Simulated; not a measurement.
# How fast a defect catches an electron: In_Na in NaF

In on a Na site (In_Na) in NaF (Fm3̄m), in a supercell of 64 atoms. It takes up an electron and goes from charge +1 to 0, without light: the energy goes into the lattice (PBE curves).

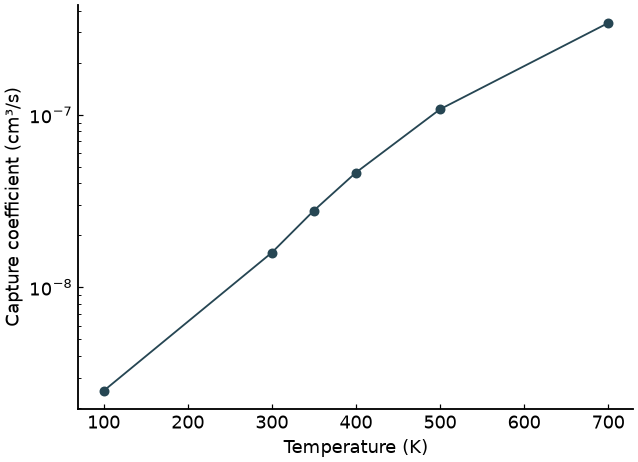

At 300 K the coefficient is 1.6 × 10⁻⁸ cm³/s. With 1 × 10¹⁵ such defects per cm³ a free electron would last about 6.3 × 10⁻⁸ s if nothing else caught it; capture with light isn't counted. From 100 to 700 K it changes by a factor of 140, upwards, as is usual for capture by vibrations. The rate allows for one effective coordinate of the defect and for a long-range polar vibration of the host, which can carry much of it. In PBE each capture sets 3.04 eV free, which goes into vibrations; as the gap is too small there, the true figure may well be larger. Such rates depend exponentially on the curves, so errors of a power of ten or more are common, and a semilocal functional misplaces the level.

Unless a measurement is named, the values are calculated.

Measured cost of this study's runs, whether or not they are used above, all on 4 threads of Arm Neoverse V2, shared host:

| run | level | formula | atoms | charge | k-mesh | cutoff | runs | wall time |
| --- | --- | --- | --- | --- | --- | --- | --- | --- |
| relaxation of atoms | PBE | Na31InF32 | 64 | 0 | 1×1×1 | 420 eV | 1 | 19 s |
| relaxation of atoms | PBE, spin-polarised | Na31InF32 | 64 | +1 | 1×1×1 | 420 eV | 1 | 38 s |
| SCF | PBE | NaF | 8 | 0 | 2×2×2 | 420 eV | 1 | 0.36 s |
| SCF, from a saved state | PBE | Na31InF32 | 64 | 0 | 1×1×1 | 420 eV to 820 eV | 15 | 3.5 to 34 s each |
| SCF and fields at the nuclei, from a saved state | PBE, spin-polarised | Na31InF32 | 64 | +1 | 1×1×1 | 420 eV | 1 | 17 s |
| SCF and bands | PBE | NaF | 8 | 0 | 2×2×2 | 420 eV | 1 | 1.5 s |
| SCF, from a saved state | PBE, spin-polarised | Na31InF32 | 64 | 0 to +1 | 1×1×1 | 420 eV | 29 | 1.9 to 44 s each |
| relaxation of atoms, from a saved state | PBE, spin-polarised | Na31InF32 | 64 | 0 | 1×1×1 | 420 eV | 1 | 45 s |
| DFPT phonons | PBE | NaF | 2 | 0 | 8×8×8 | 420 eV | 1 | 2 s |
| phonons of some atoms, from a saved state | PBE, spin-polarised | Na31InF32 | 64 | 0 | 1×1×1 | 420 eV | 1 | 5.7 min |
| SCF | PBE | Na31InF32 | 64 | 0 | 1×1×1 | 820 eV | 1 | 31 s |
| SCF and bands | PBE | NaF | 2 | 0 | 10×10×10 | 420 eV | 1 | 0.59 s |
| SCF and states at listed k-points, from a saved state | PBE | NaF | 2 | 0 | 10×10×10 | 420 eV | 1 | 0.32 s |
| capture-carriers (post-processing) | PBE | Na31InF32 | 64 | 0 | – | – | 1 | 0.63 s |

Each time is that of one step. Some steps read the files of earlier runs, which need not all be listed here.
